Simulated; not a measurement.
# The TiGe2N4 monolayer between two gates

Aim: charge, voltage and capacitance of the TiGe2N4 monolayer in a field-effect set-up.

Method: plane-wave DFT, PBE-D3(BJ), built-in PAW, in the first sound run; inputs show where later runs differ.

## 1. The starting structure

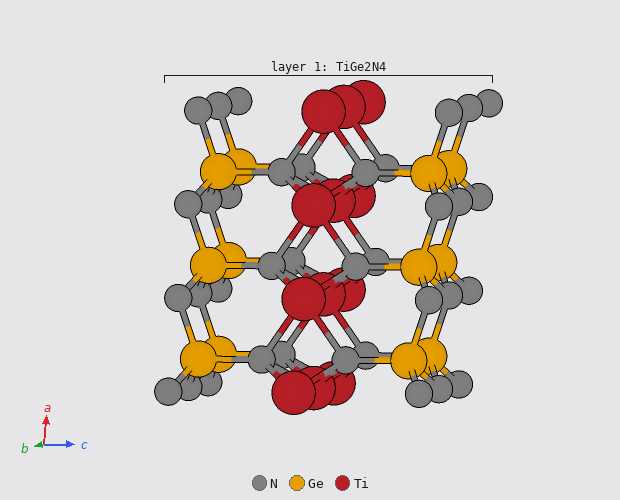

The starting structure, seen from the side, with the c axis across the page (nitrogen grey, germanium orange, titanium red). 3×2×1 cells are drawn. Bonds to atoms that aren't drawn are left out. Some periodic images of atoms are drawn too.

The cell holds 7 atoms: 4 N, 2 Ge and 1 Ti. Its edges and angles: a = 3.020 Å, b = 3.020 Å, c = 45.602 Å, α = 90.0°, β = 90.0°, γ = 120.0°. Vacuum lies along c.

Coordinates:

```xyz
7
Lattice="3.0200 0.0000 0.0000 -1.5100 2.6154 0.0000 0.0000 0.0000 45.6024" Properties=species:S:1:pos:R:3
N     0.0000    0.0000   19.1500
Ge    0.0000    1.7436   19.7378
N     0.0000    1.7436   21.5778
Ti    0.0000    0.0000   22.8012
N     0.0000    1.7436   24.0246
Ge    0.0000    1.7436   25.8646
N     0.0000    0.0000   26.4524
```

## 2. Relaxation

The starting cell is a guess, so the in-plane lattice and the atoms are relaxed first, with the slab cut off from its images along the normal.

The input, input.yaml:

```yaml
crystal:
  lattice:
    - [3.02, 0.0, 0.0]
    - [-1.51, 2.6153967194, 0.0]
    - [0.0, 0.0, 45.6023765639]
  atoms:
    - { symbol: "N", position: [0.0, 0.0, 0.4199342544] }
    - { symbol: Ge, position: [0.3333333333, 0.6666666667, 0.4328231468] }
    - { symbol: "N", position: [0.3333333333, 0.6666666667, 0.4731719211] }
    - { symbol: Ti, position: [0.0, 0.0, 0.5] }
    - { symbol: "N", position: [0.3333333333, 0.6666666667, 0.5268280789] }
    - { symbol: Ge, position: [0.3333333333, 0.6666666667, 0.5671768532] }
    - { symbol: "N", position: [0.0, 0.0, 0.5800657456] }
  periodic: [true, true, false]
kpoints:
  mp_grid: { grid: [12, 12, 1] }
hamiltonian:
  xc: pbe
  dispersion: d3bj
scf:
  occupations: { method: fermi_dirac, width: 0.05 }
  convergence: { dr2_threshold: 1.0e-09 }
relax:
  f_tol: 0.004
  max_steps: 90
  cell: {}
output:
  write_potential: true
  write_density: true
  volumetric_format: npy
```

Launch:

```bash
> dft run input.yaml --threads 4 --pin off --max-ram 16384MiB --backend cpu --events-out ev --progress --plain --runs-dir out
```

Numbers of over 12 decimals in the logs are rounded to 6 here.

What it wrote:

```text
Warning: relax.cell: scf.convergence.dr2_threshold = 1e-9 eV is looser than the 2.33822619111e-10 eV advised for a relaxation that steers and ends on the stress (1e-10 eV for each atom of the cell: 7, times the square of relax.cell.stress_2d_tol = 0.05 N/m over 17.3 Å (the atoms' height at the walk's start and 5 Å past either face), 2.890e-2 GPa, over a crystal's default 0.05). What an SCF threshold leaves in a stress goes as its square root, and in the free energy as the threshold itself, and one threshold admits the most on a small cell: [figures from the program's tests cut] Set scf.convergence.dr2_threshold to 2.33822619111e-10 eV or tighter. [rest of the remark cut]
Engine: dft, aarch64-unknown-linux-gnu
Pseudopotentials: kind: paw
Pseudopotential: N, paw, valence charge 5, recommended cutoff 420 eV (normal), N.paw
Pseudopotential: Ge, paw, valence charge 14, recommended cutoff 420 eV (normal), Ge.paw
Pseudopotential: Ti, paw, valence charge 12, recommended cutoff 420 eV (normal), Ti.paw
Functional definition: PBE
  parameter kappa = 0.804
  parameter beta = 0.066725
  exchange = pbe_x(kappa = kappa, mu = beta*pi^2/3)
  correlation = pbe_c(beta = beta)
Crystal: 7 atoms, lattice volume = 360.190 Å³
Basis set: ecut = 420 eV, 6909 PW (Γ), exchange–correlation on 48×48×640 points (8 copies of the dense FFT grid, shifted against one another)
Bands: 37, of which v1, the nominal top of the filled ones, is band 30 counted from 1 (29 counted from 0)
Symmetry: 12 space group operations
Space group: P-6m2 (ITA 187), of the structure as read, at distance tolerance 7.1e-5 Å
k-points: 19 of 144 (time reversal used)
Non-local potential: N, projectors of the file, l = 0: 2, l = 1: 2, l = 2: 1
Non-local potential: Ge, projectors of the file, l = 0: 2, l = 1: 2, l = 2: 3, l = 3: 1
Non-local potential: Ti, projectors of the file, l = 0: 3, l = 1: 2, l = 2: 3, l = 3: 1
PAW form: soft (Blöchl's): semilocal exchange-correlation on the pseudo side does not see the compensation charge
PAW one-centre angular grid: N, 110 points (default); XC on 64 Gauss nodes
PAW one-centre angular grid: Ge, 590 points (default); XC on 64 Gauss nodes
PAW one-centre angular grid: Ti, 590 points (default); XC on 64 Gauss nodes
Initial density: superposition of atomic densities (neutral atoms: chi_scale 0, normalization atom), corrected by the library's trained network
Initial wavefunctions: pseudopotential atomic-orbital guess
Functional: x = pbe(κ = 0.804, μ = 0.219515), c = pbe(β = 0.066725)
SCF iter   1: F=—  HF=-12629.600515 eV  |F-HF|=—  |Δ(HF+E_count)|=         —  Δρ=2.39e-3  dr2=5.10e-2  ethr=1.77e-3  ⟨swp⟩=10.8  Hψ=4202  notcnv=0  defer=18
preconditioner: auto → Resta (q_TF=auto, 2.024 Å⁻¹)  ε∞=1.7  [insulator: Δε(μ)=1.449 eV  Ē_g=17.215 eV  σ=0.050 eV  W_gap=1.00  n_scr=28 (ndim 8)  ℏωp=14.1 eV  f_vac=0.767  D(μ)=0.00/eV (n_scr^D=0)  ε∞_Penn≈1.7  vacuum switching on, ρ_ref=2.1e-2 e/Å³]
SCF iter   2: F=—  HF=-12629.605148 eV  |F-HF|=—  |Δ(HF+E_count)|=   4.63e-3  Δρ=3.76e-3  dr2=9.80e-2  ethr=8.50e-5  ⟨swp⟩=3.8  Hψ=1767  notcnv=0  defer=35
SCF iter   3: F=—  HF=-12629.595276 eV  |F-HF|=—  |Δ(HF+E_count)|=   9.87e-3  Δρ=1.38e-3  dr2=1.10e-2  ethr=8.50e-5  ⟨swp⟩=2.9  Hψ=1106  notcnv=0  defer=35
SCF iter   4: F=—  HF=-12629.595938 eV  |F-HF|=—  |Δ(HF+E_count)|=   6.62e-4  Δρ=5.97e-4  dr2=2.05e-3  ethr=1.84e-5  ⟨swp⟩=2.9  Hψ=1149  notcnv=0  defer=35
SCF iter   5: F=—  HF=-12629.595818 eV  |F-HF|=—  |Δ(HF+E_count)|=   1.20e-4  Δρ=1.50e-4  dr2=4.56e-5  ethr=3.42e-6  ⟨swp⟩=3.2  Hψ=1168  notcnv=0  defer=35
SCF iter   6: F=—  HF=-12629.595798 eV  |F-HF|=—  |Δ(HF+E_count)|=   2.01e-5  Δρ=5.82e-5  dr2=5.78e-6  ethr=7.60e-8  ⟨swp⟩=3.2  Hψ=1503  notcnv=0  defer=35
SCF iter   7: F=—  HF=-12629.595804 eV  |F-HF|=—  |Δ(HF+E_count)|=   5.92e-6  Δρ=9.65e-6  dr2=2.53e-7  ethr=9.64e-9  ⟨swp⟩=3.0  Hψ=1421  notcnv=0  defer=35
SCF iter   8: F=—  HF=-12629.595859 eV  |F-HF|=—  |Δ(HF+E_count)|=   5.54e-5  Δρ=3.86e-6  dr2=4.41e-8  ethr=4.21e-10  ⟨swp⟩=3.4  Hψ=1591  notcnv=0  defer=35
SCF iter   9: F=—  HF=-12629.595859 eV  |F-HF|=—  |Δ(HF+E_count)|=   1.17e-7  Δρ=1.05e-6  dr2=2.80e-9  ethr=7.36e-11  ⟨swp⟩=3.7  Hψ=1481  notcnv=0  defer=35
SCF iter  10: F=-12629.595859 eV  HF=-12629.595859 eV  |F-HF|=1.31e-10  |Δ(HF+E_count)|=   2.23e-8  Δρ=3.25e-7  dr2=2.20e-10  ethr=1.67e-12  ⟨swp⟩=11.8  Hψ=5368  notcnv=0
SCF 1 converged in 10 iterations: F = -12629.595859 eV  dr2 = 2.20e-10
  greatest PAW one-centre occupation: 0.999 electrons in one spin orbital (limit 2), on the Ti atom at site 3 (counted from 0), in its partial waves of l = 0
relax step   1: F+E_penalty+E_count = -12629.59585937 eV  Δ(F+E_penalty+E_count) = +0.000e0 eV  max|allowed force component| = 2.146e0 eV/Å  Δτ_max = 0.0000 Å  P = +3.212 N/m  Ω = 360.190 Å³  fix = [c, alpha, beta]  reactions: c +0.000 N/m  (10 SCF iters, accepted)
Crystal: 7 atoms, lattice volume = 366.973 Å³
Basis set: ecut = 420 eV, 7101 PW (Γ), exchange–correlation on 48×48×640 points (8 copies of the dense FFT grid, shifted against one another)
Initial density: handed on by an earlier stage of this run
Initial wavefunctions: those handed on with the density
iter 1 solved again at ethr=5.66e-4 eV; its pass at ethr=3.10e-3 eV (dr2=3.40e-1 eV) is discarded
SCF iter   1: F=—  HF=-12629.785830 eV  |F-HF|=—  |Δ(HF+E_count)|=         —  Δρ=1.01e-2  dr2=3.36e-1  ethr=5.66e-4  ⟨swp⟩=2.5  Hψ=4781  notcnv=0
preconditioner: auto → Resta (q_TF=auto, 2.017 Å⁻¹)  ε∞=1.7  [insulator: Δε(μ)=1.083 eV  Ē_g=17.090 eV  σ=0.050 eV  W_gap=1.00  n_scr=28 (ndim 8)  ℏωp=14.0 eV  f_vac=0.775  D(μ)=0.00/eV (n_scr^D=0)  ε∞_Penn≈1.7  vacuum switching on, ρ_ref=2.1e-2 e/Å³]
SCF iter   2: F=—  HF=-12629.765819 eV  |F-HF|=—  |Δ(HF+E_count)|=   2.00e-2  Δρ=7.43e-3  dr2=3.24e-1  ethr=5.60e-4  ⟨swp⟩=4.5  Hψ=1390  notcnv=0
SCF iter   3: F=—  HF=-12629.721788 eV  |F-HF|=—  |Δ(HF+E_count)|=   4.40e-2  Δρ=4.16e-3  dr2=5.13e-2  ethr=5.40e-4  ⟨swp⟩=3.6  Hψ=1184  notcnv=0  defer=32
SCF iter   4: F=—  HF=-12629.717548 eV  |F-HF|=—  |Δ(HF+E_count)|=   4.24e-3  Δρ=1.68e-3  dr2=8.67e-3  ethr=8.55e-5  ⟨swp⟩=2.4  Hψ=1108  notcnv=0  defer=32
SCF iter   5: F=—  HF=-12629.717324 eV  |F-HF|=—  |Δ(HF+E_count)|=   2.24e-4  Δρ=3.42e-4  dr2=5.24e-4  ethr=1.45e-5  ⟨swp⟩=2.7  Hψ=1299  notcnv=0  defer=32
SCF iter   6: F=—  HF=-12629.717323 eV  |F-HF|=—  |Δ(HF+E_count)|=   1.53e-6  Δρ=1.97e-4  dr2=1.45e-4  ethr=8.73e-7  ⟨swp⟩=3.1  Hψ=1161  notcnv=0  defer=32
SCF iter   7: F=—  HF=-12629.717303 eV  |F-HF|=—  |Δ(HF+E_count)|=   2.00e-5  Δρ=4.82e-5  dr2=6.66e-6  ethr=2.41e-7  ⟨swp⟩=2.9  Hψ=1144  notcnv=0  defer=32
[...]
SCF 3 converged in 10 iterations: F = -12629.763722 eV  dr2 = 3.60e-10
relax step   3: F+E_penalty+E_count = -12629.76372164 eV  Δ(F+E_penalty+E_count) = -4.630e-2 eV  max|allowed force component| = 1.467e-1 eV/Å  Δτ_max = 0.0713 Å  P = +0.544 N/m  Ω = 363.860 Å³  energy of the carried Pulay correction = -2.359e-3 eV  fix = [c, alpha, beta]  reactions: c +0.000 N/m  (10 SCF iters, accepted)
[...]
relax step   4: F+E_penalty+E_count = -12629.76573251 eV  Δ(F+E_penalty+E_count) = -2.011e-3 eV  max|allowed force component| = 2.922e-2 eV/Å  Δτ_max = 0.0124 Å  P = +0.286 N/m  Ω = 363.893 Å³  energy of the carried Pulay correction = -2.380e-3 eV  fix = [c, alpha, beta]  reactions: c +0.000 N/m  (10 SCF iters, accepted)
[...]
relax step   5: F+E_penalty+E_count = -12629.76571114 eV  Δ(F+E_penalty+E_count) = +2.137e-5 eV  max|allowed force component| = 1.156e-2 eV/Å  Δτ_max = 0.0023 Å  P = +0.023 N/m  Ω = 364.129 Å³  energy of the carried Pulay correction = -2.531e-3 eV  fix = [c, alpha, beta]  reactions: c +0.000 N/m  (8 SCF iters, accepted)
[...]
relax step   6: F+E_penalty+E_count = -12629.76568130 eV  Δ(F+E_penalty+E_count) = +2.984e-5 eV  max|allowed force component| = 3.775e-4 eV/Å  Δτ_max = 0.0004 Å  P = -0.004 N/m  Ω = 364.185 Å³  energy of the carried Pulay correction = -2.567e-3 eV  fix = [c, alpha, beta]  reactions: c -0.000 N/m  (7 SCF iters, accepted)
[...]
relax step   7: F+E_penalty+E_count = -12629.76845619 eV  Δ(F+E_penalty+E_count) = -2.775e-3 eV  max|allowed force component| = 5.165e-4 eV/Å  Δτ_max = 0.0000 Å  P = +0.066 N/m  Ω = 364.185 Å³  fix = [c, alpha, beta]  reactions: c +0.000 N/m  stress off target by 6.58e-2 N/m on what of the cell is left free  SCF on the basis re-selected at this cell (its energy is not comparable with the rows above)  (7 SCF iters)
[...]
relax step   8: F+E_penalty+E_count = -12629.76840399 eV  Δ(F+E_penalty+E_count) = +5.220e-5 eV  max|allowed force component| = 6.805e-5 eV/Å  Δτ_max = 0.0001 Å  P = +0.001 N/m  Ω = 364.271 Å³  energy of the carried Pulay correction = -5.610e-5 eV  fix = [c, alpha, beta]  reactions: c +0.000 N/m  (6 SCF iters, accepted)
iter 1 solved again at ethr=5.47e-7 eV; its pass at ethr=3.10e-3 eV (dr2=3.28e-4 eV) is discarded
SCF iter   1: F=—  HF=-12629.768477 eV  |F-HF|=—  |Δ(HF+E_count)|=         —  Δρ=2.76e-6  dr2=2.35e-8  ethr=5.47e-7  ⟨swp⟩=5.3  Hψ=6848  notcnv=0
eigensolver tolerance schedule: the retry pair's looser diagonalisation over-reported the residual by 13946.53 of it (diagonalisation noise at an unbounded share of the residual, at the tolerance the schedule requests for it); recorded, not acted on — ethr = c·dr2/N_el stays at c = 1.0e-1
SCF iter   2: F=—  HF=-12629.768453 eV  |F-HF|=—  |Δ(HF+E_count)|=   2.42e-5  Δρ=3.06e-6  dr2=3.88e-8  ethr=3.92e-11  ⟨swp⟩=6.4  Hψ=2952  notcnv=0
SCF iter   3: F=—  HF=-12629.768453 eV  |F-HF|=—  |Δ(HF+E_count)|=   8.05e-9  Δρ=1.05e-6  dr2=5.66e-9  ethr=3.92e-11  ⟨swp⟩=3.0  Hψ=1270  notcnv=0
SCF iter   4: F=—  HF=-12629.768453 eV  |F-HF|=—  |Δ(HF+E_count)|=  8.19e-10  Δρ=9.43e-7  dr2=3.22e-9  ethr=9.43e-12  ⟨swp⟩=2.2  Hψ=1044  notcnv=0
SCF iter   5: F=-12629.768453 eV  HF=-12629.768453 eV  |F-HF|=3.58e-10  |Δ(HF+E_count)|=  6.26e-10  Δρ=4.55e-7  dr2=6.36e-10  ethr=1.67e-12  ⟨swp⟩=14.4  Hψ=6336  notcnv=0
SCF 9 converged in 5 iterations: F = -12629.768453 eV  dr2 = 6.36e-10
relax step   9: F+E_penalty+E_count = -12629.76845258 eV  Δ(F+E_penalty+E_count) = -4.860e-5 eV  max|allowed force component| = 6.276e-5 eV/Å  Δτ_max = 0.0000 Å  P = +0.001 N/m  Ω = 364.271 Å³  fix = [c, alpha, beta]  reactions: c +0.000 N/m  stress off target by 1.31e-3 N/m on what of the cell is left free  SCF on the basis re-selected at this cell (its energy is not comparable with the rows above)  (5 SCF iters)
basis re-selected at this cell: Δ(F+E_penalty+E_count) = -4.860e-5 eV, ΔP = +0.001 N/m vs the last step (what re-selecting the basis moved, of the pressure what is left beyond the Pulay correction that the steps carried, after the strain that the cell walked since its last selection, with what the two solves' SCF thresholds leave and, on support functions, any second-order correction that the steps lacked; it is no m [...]
WARN: The output density's exchange-correlation potential varies sharply where the density is thin. Do not read a vacuum level from v_tot or v_xc, or from such a field of the output density. On a cell that repeats whose density bears no net charge and no dipole along the vacuum's axis use v_es (v_loc + v_h of the components); under efield.dipole_correction with no amplitude use v_es + v_field, which holds any externa [...]
SCF converged after 5 iterations
Free energy (F): -12629.768453 eV
Harris-Foulkes:  -12629.768453 eV  (|F-HF|=3.58e-10)
Internal energy: -12629.768452 eV  (E = F + TS)
E sigma→0 (E₀):  -12629.768452 eV
Entropy (-TS):   -0.000001 eV (-0.000 meV/atom)
Fermi energy:    -6.254381 eV
--- Per-component energies (eV) ---
  E_band       = -1396.151508
  E_kinetic    = 1019.206296
  E_local      = -347692.949451  (includes V_loc(G=0)·N_el)
  E_nonlocal   = 1034.159923
  E_hartree    = 172842.453411
  E_xc         = -489.541195
  E_vxc        = -557.888913  (∫ρ·V_xc dr)
  E_paw        = -5602.616666  (= ΣΔE_a)
  E_vpaw       = -883.584574  (= ΣTr[D̂ρ^β])
  E_aug_tail   = 0.000873  (compensation charges beyond the density's cutoff)
  E_ewald      = 166261.161936
  E_disp       = -1.643579  (pairwise vdW)
  E_smearing   = -0.000001  (= −TS)
  E_closure    = -0.000000  (closes the sum)
  Σ components = -12629.768453   (vs F -12629.768453, Δ=0.00e0)
--- Forces (eV/Å), atoms counted from 1 ---
  atom   1  N      0.00000000    -0.00000000     0.00006276
  atom   2  Ge    -0.00000000     0.00000000     0.00003752
  atom   3  N     -0.00000000    -0.00000000    -0.00000090
  atom   4  Ti    -0.00000000    -0.00000000    -0.00000000
  atom   5  N      0.00000000    -0.00000000     0.00000090
  atom   6  Ge    -0.00000000     0.00000000    -0.00003752
  atom   7  N      0.00000000    -0.00000000    -0.00006276
  max |Σ_I F_I| component: 1.19e-15 eV/Å
--- 2D stress c σ (N/m, compression-positive) ---
        0.001310       0.000000       0.000000
        0.000000       0.001310      -0.000000
        0.000000      -0.000000       0.000000
  P = ½ c Tr σ = 0.0013 N/m
--- Band table (eV; the first three rows and the last of 19) ---
  k-point 0: bands = [... 26 lower, -8.3988, -7.4546, -7.4546, -7.0585, -5.0019, -3.4825, -3.3256, -2.7871, ... 3 higher]
  k-point 1: bands = [... 26 lower, -8.4673, -7.6347, -7.5607, -6.9037, -4.8007, -3.4228, -3.3248, -2.6513, ... 3 higher]
  k-point 2: bands = [... 26 lower, -8.4400, -7.9477, -7.8289, -6.9261, -4.8998, -3.3453, -3.2359, -2.6688, ... 3 higher]
  k-point 18: bands = [... 26 lower, -9.1614, -8.9026, -7.7159, -7.1586, -5.2197, -4.1065, -2.5340, -2.1173, ... 3 higher]
  the weakly bound empty levels are not read free of the cell's end (no_gap_told)
--- Relaxed structure (7 steps of the walk, 7 accepted, 2 SCFs on fresh bases) ---
  F+E_penalty+E_count = -12629.76845258 eV   max|allowed force component| = 6.276e-5 eV/Å   (the final SCF, on the basis selected at the relaxed cell)
  cell:  # Å, volume = 364.2711 Å³
    - [3.037060, 0.0, 0]
    - [-1.518530, 2.630171, 0]
    - [0, 0, 45.6023765639]
  atoms:
    - { symbol: N, position: [1.0592827993699127e-17, -5.131870481170235e-17, 0.420054] }
    - { symbol: Ge, position: [0.333333, 0.666667, 0.433722] }
    - { symbol: N, position: [0.333333, 0.666667, 0.474869] }
    - { symbol: Ti, position: [1.0573552618555012e-17, -5.135725556199065e-17, 0.5] }
    - { symbol: N, position: [0.333333, 0.666667, 0.525131] }
    - { symbol: Ge, position: [0.333333, 0.666667, 0.566278] }
    - { symbol: N, position: [1.0554277243410856e-17, -5.139580631227889e-17, 0.579946] }
```

The job ended after 69 s (4 threads of Arm Neoverse V1, shared host; peak memory 0.8 GiB).

Relaxation path:

```tsv
step	energy less that of the first step (eV)	largest force component (eV/Å)	volume (Å³)
1	0.0000	2.1460	360.19
2	-0.1216	0.3439	366.97
3	-0.1679	0.1467	363.86
4	-0.1699	0.0292	363.89
5	-0.1699	0.0116	364.13
6	-0.1698	0.0004	364.18
7*	-0.1726	0.0005	364.18
8	-0.1725	0.0001	364.27
9*	-0.1726	0.0001	364.27
```

Relaxation steps marked * repeat the geometry before them on a plane-wave basis chosen anew for their cell, so energy and pressure can jump there.

Forces are held to the 12 operations that the run works with; a distortion that breaks them can't arise in this run.

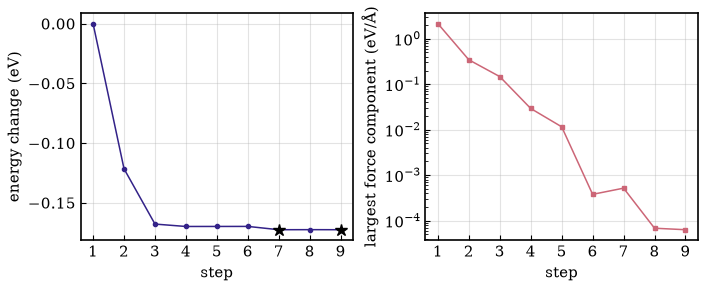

Energy and largest force along the relaxation. Stars mark steps on a basis chosen anew.

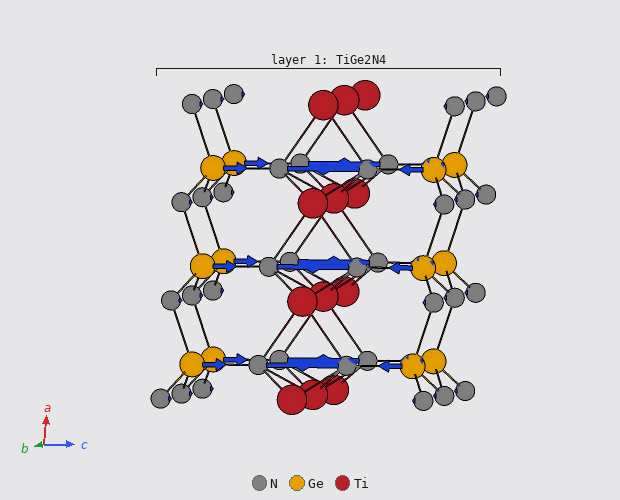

Displacements in the relaxation, exaggerated, measured against the changing cell; the longest in the cell stands for 0.08 Å. Bonds to atoms that aren't drawn are left out. 3×2×1 cells are drawn. Some periodic images of atoms are drawn too.

```tsv
cell as run	before	after	change
a (Å)	3.020	3.037	+0.6 %
b (Å)	3.020	3.037	+0.6 %
```

The atoms that moved most (Å, along periodic axes as changes of fractional coordinates times the final cell, across vacuum about the mean position):

```tsv
atom	dx	dy	dz	length
N3	0.000	0.000	0.077	0.077
N5	0.000	0.000	-0.077	0.077
Ge2	0.000	0.000	0.041	0.041
Ge6	0.000	0.000	-0.041	0.041
N1	0.000	0.000	0.005	0.005
N7	0.000	0.000	-0.005	0.005
```

Final coordinates:

```xyz
7
Lattice="3.0371 0.0000 0.0000 -1.5185 2.6302 0.0000 0.0000 0.0000 45.6024" Properties=species:S:1:pos:R:3
N     0.0000    0.0000   19.1554
Ge    0.0000    1.7534   19.7788
N     0.0000    1.7534   21.6551
Ti    0.0000    0.0000   22.8012
N     0.0000    1.7534   23.9472
Ge    0.0000    1.7534   25.8236
N     0.0000    0.0000   26.4469
```

The lattice constant a goes from 3.020 to 3.037 Å.

(Continued in part 2 of 4.)

[Logs are printed without paths, hosts, clocks, repeated set-up lines and the standing remarks that a program may print on its own settings, such as how far it seeks lower states.]

[Hosts, paths, dates, database ids (printed as entryN), source tags and the programs' standing remarks are cut or masked in the printed files.]

[Maps of the electrostatic potential energy from the program leave out the sawtooth potential of an applied field or a dipole correction, so their vacuum need not be flat; planar profiles and work functions include it.]
